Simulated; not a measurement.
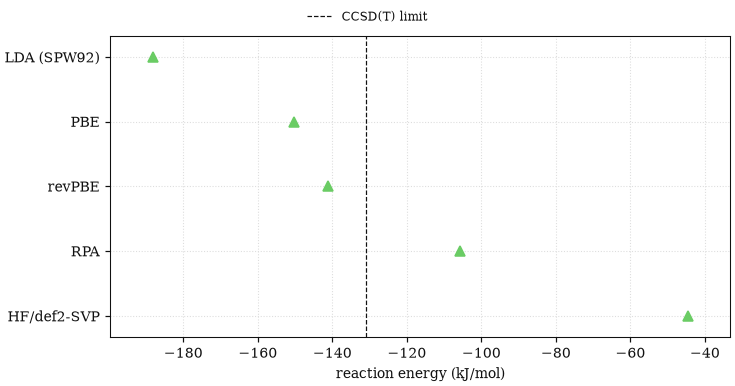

Electronic reaction energy of GeSiH₆S ([SiH3][S][GeH3]) + HO ([OH]) [doublet] → GeSiH₅S ([SiH2][S][GeH3]) [doublet] + H₂O (O) (SMILES in brackets) at several levels (functionals in def2-TZVPP unless a basis is named), isolated molecules at PBE0-D4 triple-zeta geometries, minima by their frequencies, no zero-point or thermal terms. The line is frozen-core CCSD(T) at the basis limit (MP2 extrapolated from triple and quadruple zeta, plus CCSD(T) less MP2 in a smaller set). RPA holds a correlation term that converges slowly with the basis, so part of the distance to the limit is basis error. The distance of HF/def2-SVP to the limit includes basis error. The limit lies 8.3 kJ/mol from CCSD(T)/def2-TZVPP, so the line itself is uncertain by a part of that.

**What range do the values span, the line included?**

From −188.1 kJ/mol (LDA (SPW92)) to −44.6 kJ/mol (HF/def2-SVP).

**Which level comes closest to the line (CCSD(T) limit), and which misses most?**

Closest revPBE (−141.1 kJ/mol), against −130.8 kJ/mol; farthest HF/def2-SVP (−44.6 kJ/mol).

Note: no scalar relativity up to krypton; outer-core shells are correlated without core-valence functions, which makes the correlated values less sure.
